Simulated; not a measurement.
# Si on Y(0001): the work function

The potential energy of an electron, averaged over planes parallel to the surface, for a clean slab of Y(0001) and one with Si on its upper face (LDA). Zero is each slab's Fermi level.

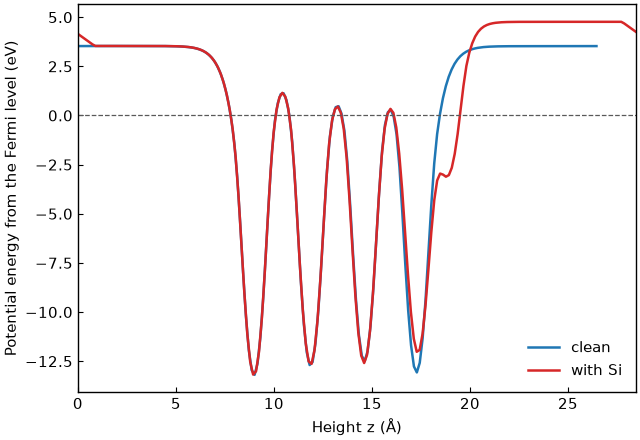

There is one Si atom to 23.1 Å² of surface. Si raises the work function of the covered face from 3.53 to 4.77 eV; the bare lower face of the same slab stays at 3.54 eV. A rise means that the layer carries a dipole with its negative end outwards, of 0.16 e Å for each adsorbate. The slopes at the cell's edges are the counter-step of the dipole correction.

Unless a measurement is named, the values are calculated.

What the underlying runs cost (LDA, cutoff 420 eV), all on 4 threads of Intel Xeon Platinum 8259CL at 2.50GHz (Skylake/Cascade Lake), shared host:

| run | formula | atoms | k-mesh | wall time |
| --- | --- | --- | --- | --- |
| relaxation of atoms | Y | 4 | 10×10×1 | 18 s |
| relaxation of atoms and DOS | Y8Si | 18 | 5×5×1 | 7.1 min |
